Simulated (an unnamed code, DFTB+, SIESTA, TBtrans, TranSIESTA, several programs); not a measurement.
# Transport through ethenedithiolate between two Ag chains (relaxed at zero bias, lead layers held), part 5 of 5

A study of how the conductance of ethenedithiolate between two Ag chains (relaxed at zero bias, lead layers held) changes with the level of theory. The current runs along the third cell vector; the first and last atoms are layers of the leads.

SIESTA 5.4.2, the unnamed code, TranSIESTA 5.4.2, TBtrans 5.4.2 and DFTB+ 25.1; PBE, numerical atomic orbitals (DZP), PseudoDojo norm-conserving files converted to PSML; other levels are named step by step (the session's first sound run).

So far, transmission at the Fermi level: step 3 (the same cell by plane waves, PBE) 2.2e-4; step 6 (TBtrans, PBE PseudoDojo norm-conserving, case PBE, DZP) 2.8e-5; step 8 (TBtrans, PBE PseudoDojo norm-conserving, case basis SZ) 5.8e-4; step 10 (DFTB+, GFN1-xTB Hamiltonian of the periodic, case GFN1-xTB) 1.5e-4.

### Step 12. T(E) at 0 V, case GFN2-xTB

Level of this step: GFN2-xTB Hamiltonian of the periodic cell between leads' self-energies (DFTB+).

The input, run.py:

```python
import json, re
import numpy as np
from numpy.linalg import inv, eigh, eigvalsh

Ha = 27.211386
n_lead, slices = 3, [0, 3, 10, 13]      # atoms of a principal layer; first atom of each slice of the device
order = list(range(16))      # atoms of the device by height
energies = np.arange(-2.0125, 2.0125 + 1e-9, 0.025)
eta, temperature, mesh, align = 0.0001, 300, (1, 1), True


def read(path):
    """Blocks (atom, neighbour, cell, matrix) of hamreal1.dat or overreal.dat."""
    words = re.sub(r'#.*', '', open(path).read()).split()
    n = int(words[0])
    norb = [int(w) for w in words[3:1 + 3 * n:3]]
    blocks, i = [], 1 + 3 * n
    while i < len(words):
        a, b, cell = int(words[i]) - 1, int(words[i + 2]) - 1, [int(w) for w in words[i + 3:i + 6]]
        m = np.array(words[i + 6:i + 6 + norb[a] * norb[b]], float).reshape(norb[a], norb[b])
        blocks.append((a, b, cell, m))
        i += 6 + m.size
    return np.r_[0, np.cumsum(norb)], blocks


def matrix(data, k, R):
    """The block between cell 0 and cell R along the current, at wave vector k across it."""
    at, blocks = data
    M = np.zeros((at[-1], at[-1]), complex)
    for a, b, c, m in blocks:
        phase = np.exp(2j * np.pi * (k[0] * c[0] + k[1] * c[1]))
        if c[2] == R:
            M[at[a]:at[a + 1], at[b]:at[b + 1]] += m * phase
        if c[2] == -R and a != b:      # a pair of unlike atoms is listed once
            M[at[b]:at[b + 1], at[a]:at[a + 1]] += m.T * phase.conjugate()
    return M


def fermi_level(folder):
    return float(re.search(r'Fermi level:.*H +(\S+) eV', open(folder + '/detailed.out').read())[1])


def surface(a0, a1):
    es, e, a, b = a0.copy(), a0.copy(), a1[0].copy(), a1[1].copy()
    for _ in range(200):
        g = inv(e)
        ag, bg = a @ g, b @ g
        es, e = es - ag @ b, e - ag @ b - bg @ a
        a, b = -ag @ a, -bg @ b
        if abs(a).max() < 1e-11:
            break
    return inv(es)


files = {f: [read(f'{f}/{x}') for x in ('hamreal1.dat', 'overreal.dat')] for f in ('lead', 'device')}
fermi = fermi_level('device')
at = files['device'][0][0]
cut = [np.concatenate([np.arange(at[a], at[a + 1]) for a in order[i:j]]) for i, j in zip(slices, slices[1:] + [len(order)])]
points = [(i, j) for i in range(mesh[0]) for j in range(mesh[1]) if (i, j) <= (-i % mesh[0], -j % mesh[1])]
weights = [(1 if (i, j) == (-i % mesh[0], -j % mesh[1]) else 2) / (mesh[0] * mesh[1]) for i, j in points]
T, N, top, tail, dropped = np.zeros(len(energies)), np.zeros(len(energies)), np.zeros((3, len(energies))), 0.0, 0.0
for (i, j), w in zip(points, weights):
    k = (i / mesh[0], j / mesh[1])
    H, S = Ha * matrix(files['device'][0], k, 0), matrix(files['device'][1], k, 0)
    (H0, H1, H2), (S0, S1) = [Ha * matrix(files['lead'][0], k, R) for R in range(3)], [matrix(files['lead'][1], k, R) for R in range(2)]
    n = len(H0)
    shift = np.mean(np.diag(H)[:n] - np.diag(H0)).real if align else fermi - fermi_level('lead')
    H0, H1, zero = H0 + shift * S0, H1 + shift * S1, fermi_level('lead') + shift
    tail = max(tail, abs(H2).max())
    dropped = max([dropped] + [abs(H[np.ix_(a, b)]).max() for a, b in zip(cut, cut[2:])])
    for m, e in enumerate(energies):
        z = zero + e + 1j * eta
        a0, up, down = z * S0 - H0, z * S1 - H1, z * S1.conj().T - H1.conj().T
        sl, sr = down @ surface(a0, (down, up)) @ up, up @ surface(a0, (up, down)) @ down
        gl, gr = 1j * (sl - sl.conj().T), 1j * (sr - sr.conj().T)
        A = (zero + e) * S - H
        g = g1 = inv(A[np.ix_(cut[0], cut[0])] - sl)
        for a, b in zip(cut, cut[1:]):
            v = A[np.ix_(a, b)]
            g = inv(A[np.ix_(b, b)] - v.conj().T @ g @ v - (sr if b is cut[-1] else 0))
            g1 = -g1 @ v @ g
        x, u = eigh(gl)
        root = u * np.sqrt(x.clip(0))
        t = eigvalsh(root.conj().T @ g1 @ gr @ g1.conj().T @ root)[::-1].clip(0)
        bulk = inv(a0 - sl - sr)
        T[m] += w * t.sum()
        N[m] += w * np.trace(gl @ bulk @ gr @ bulk.conj().T).real
        top[:, m] += w * t[:3]

print(f'orbitals: device {at[-1]}, principal layer {n}; slices {len(cut)}; k points {len(points)}')
print(f'Fermi level of the device cell {fermi:.4f} eV; shift of the lead {shift:.4f} eV; zero of energy (Fermi level of the lead) {zero:.4f} eV')
print(f'largest element left out: past the next layer of the lead {tail:.1e} eV, between slices {dropped:.1e} eV')
print('  E-E_F (eV)   T (one spin)   channels   three largest eigenchannels')
for row in zip(energies, T, N, *top):
    print('%10.3f  %12.4e  %9.4f  %10.3e %10.3e %10.3e' % row)
kT = 8.617333e-5 * temperature
fine = np.linspace(energies[0], energies[-1], 6001)
y = np.exp(np.interp(fine, energies, np.log(T + 1e-30)))
f = 1 / (1 + np.exp(np.clip(fine / kT, -200, 200)))
G = np.trapezoid(y * f * (1 - f) / kT, fine)
seebeck = -np.trapezoid(y * f * (1 - f) / kT * fine, fine) / (G * temperature) * 1e6
print(f'conductance at {temperature} K: {G:.5g} G0 a cell; thermopower {seebeck:.4g} uV/K')
json.dump(dict(E=energies.tolist(), T=T.tolist(), N=N.tolist(), top=top.tolist(), G=G, seebeck=seebeck, tail=tail, dropped=dropped,
               shift=shift, orbitals=int(at[-1]), lead=n), open('result.json', 'w'))
```

The input, device/dftb_in.hsd:

```
Geometry = GenFormat {
  <<< "geo.gen"
}
Hamiltonian = xTB {
  Method = "GFN2-xTB"
  SccTolerance = 1e-06
  MaxSccIterations = 300
  Mixer = Broyden {
    MixingParameter = 0.1
  }
  Filling = Fermi {
    Temperature [K] = 300
  }
  KPointsAndWeights = SupercellFolding {
    1 0 0
    0 1 0
    0 0 2
    0.0 0.0 0.0
  }
  ReadInitialCharges = Yes
}
Options {
  ReadChargesAsText = Yes
  WriteRealHS = Yes
}
ParserOptions {
  ParserVersion = 14
}
```

Run with:

```
$ (cd lead && OMP_NUM_THREADS=2 dftb+ > dump.out)
$ (cd device && OMP_NUM_THREADS=2 dftb+ > dump.out)
$ OMP_NUM_THREADS=1 python run.py
```

Output:

```text
orbitals: device 118, principal layer 27; slices 4; k points 1
Fermi level of the device cell -9.8642 eV; shift of the lead 1.0390 eV; zero of energy (Fermi level of the lead) -9.9394 eV
largest element left out: past the next layer of the lead 8.8e-03 eV, between slices 1.1e-03 eV
  E-E_F (eV)   T (one spin)   channels   three largest eigenchannels
    -2.013    8.8384e-02     0.9997   8.838e-02  1.169e-19  1.697e-21
    -1.988    8.2851e-02     0.9997   8.285e-02  9.550e-20  2.573e-23
    -1.963    7.8371e-02     0.9997   7.837e-02  1.574e-19  1.455e-21
    -1.938    7.4777e-02     0.9997   7.478e-02  1.161e-19  1.331e-21
    -1.913    7.1938e-02     0.9997   7.194e-02  7.880e-20  2.064e-21
[... further lines left out ...]
     1.912    3.0022e-03     0.9999   3.002e-03  3.740e-18  2.648e-20
     1.937    3.0501e-03     0.9999   3.050e-03  4.932e-18  4.337e-19
     1.962    3.0967e-03     0.9999   3.097e-03  6.543e-18  4.337e-19
     1.987    3.1422e-03     0.9999   3.142e-03  8.734e-18  3.504e-20
     2.012    3.1864e-03     0.9999   3.186e-03  1.173e-17  3.821e-20
conductance at 300 K: 0.0027407 G0 a cell; thermopower 130.1 uV/K
```

One spin. Table of transmission by energy, zero at the Fermi level:

```tsv
energy (eV)	transmission
-1.988	0.0829
-1.812	0.0663
-1.613	0.0744
-1.413	0.109
-1.212	0.204
-1.012	0.365
-0.812	0.0840
-0.738	0.913
-0.613	0.160
-0.537	0.468
-0.487	0.177
-0.412	0.0194
-0.212	0.0843
-0.013	0.00342
0.212	3.2e-4
0.412	5.2e-4
0.613	7.0e-4
0.812	9.1e-4
0.988	0.00114
1.212	0.00152
1.413	0.00192
1.613	0.00236
1.788	0.00275
1.988	0.00314
```

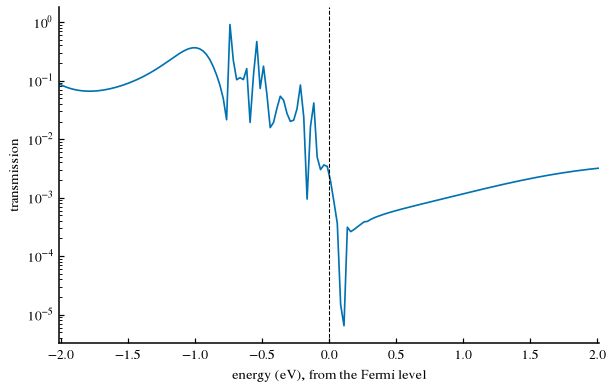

Transmission, plotted against energy.

The conductance is 0.00274 G0, 95 times that of the case PBE, DZP.

### Step 13. Levels compared

This step: transmission of one junction over levels of basis, functional and code (several programs post-processed).

The levels are set side by side. They share one geometry, unless a row names other leads, so they differ by the settings that each row names.

Times from shared hosts. Ladder, by row:

```tsv
level	program	T at E_F, sum over listed spins	conductance (G0)	r.m.s. of T(E) from the first row	core-minutes, all zero-bias steps
plane waves	unnamed code	2.21e-4	-	0	44.94
PBE, DZP	TBtrans	2.80e-5	2.88e-5	0.1827	-
basis SZ	TBtrans	5.78e-4	5.76e-4	0.1427	-
GFN1-xTB	DFTB+	1.52e-4	2.07e-4	0.02323	-
GFN2-xTB	DFTB+	0.00266	0.002741	0.1252	-
```

1e-10 stands for smaller values and for energies where a level's lead has no channel. The transmission by energy, zero at the Fermi level:

```tsv
energy (eV)	plane waves	PBE, DZP	basis SZ	GFN1-xTB	GFN2-xTB
-2.000	0.373	1.02	0.0614	0.202	0.0856
-1.500	1.0e-10	4.9e-4	0.0304	0.00316	0.0896
-1.000	9.3e-5	2.2e-4	0.0120	1.0e-10	0.365
-0.500	2.1e-6	1.2e-5	4.3e-4	1.0e-10	0.125
0.000	2.2e-4	2.8e-5	5.8e-4	1.5e-4	0.00266
0.500	5.4e-4	2.0e-4	0.00114	1.4e-4	6.0e-4
1.000	9.7e-4	4.4e-4	0.00161	1.2e-4	0.00116
1.500	0.00173	7.7e-4	0.00219	1.0e-10	0.00211
2.000	0.00291	0.00125	0.00303	0.0239	0.00316
```

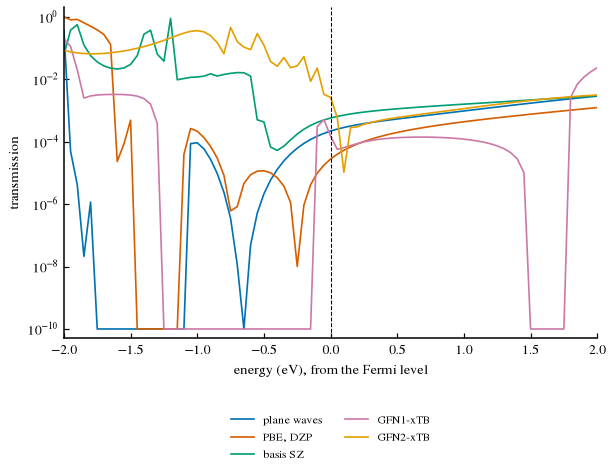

Transmission, plotted against energy.

### Step 14. Results

```
conductance, PBE, DZP                                                                : 2.9e-5 G₀
conductance, basis SZ                                                                : 5.8e-4 G₀
conductance, GFN1-xTB                                                                : 2.1e-4 G₀
conductance, GFN2-xTB                                                                : 0.00274 G₀
largest force component left on a free atom in the relaxation shown, at its settings : 0.0366 eV/Å
```

**Reading.** GFN1-xTB (-0.43 eV) and GFN2-xTB (1.0 eV) needed a shift of over 0.3 eV to line the lead's levels up with the cell's. The conductance is 2.9e-5 G0 by PBE, DZP and spans 2.9e-5 (PBE, DZP) to 0.00274 G0 (GFN2-xTB) over the 4 levels of the ladder counted here; side tests aren't counted. So the choice decides the result. In the case PBE, DZP the junction passes 0.0029 % of what the lead's channels allow, which is tunnelling. Among rungs that give a conductance, no other level comes within 10 % of the conductance by PBE, DZP. Plane waves give T(E_F) = 2.2e-4 against 2.8e-5 by PBE, DZP, a ratio of 0.13; the plane-wave run is a periodic cell with wider smearing, so basis and boundary both enter. The open region's charge is off by over 0.1 electron in 1 of the runs shown, so levels there can be shifted. Semilocal functionals misplace molecular levels, as a rule towards the Fermi level. A band edge of the lead lies within 0.04 eV of the Fermi level in the case GFN1-xTB, so small shifts move those values. In the first case T(E) lies between 1.4e-5 and 4.7e-5 within 0.08 eV of the Fermi level, so small shifts of the levels move the conductance much. The plane-wave run warns that its end layers differ from a bulk lead by over 25 meV. The leads are evenly spaced chains of single atoms, an idealisation: real ones can dimerise or buckle, and some carry moments. The tight-binding rungs are rough beside density functional theory. Of the session's 15 records, 3 are not shown: repeated electrode runs and relaxations, cycles of the same form as earlier ones, some side tests of settings, or summaries that rest on unsound runs.

[Logs are printed without paths, hosts, clocks, repeated set-up lines and the standing remarks that a program may print on its own settings, such as how far it seeks lower states.]

[Hosts, paths, dates, database ids (printed as entryN), source tags and the programs' standing remarks are cut or masked in the printed files.]

[The hand estimate by Mott's formula is printed only where it lies within 25 % of the full integral.]
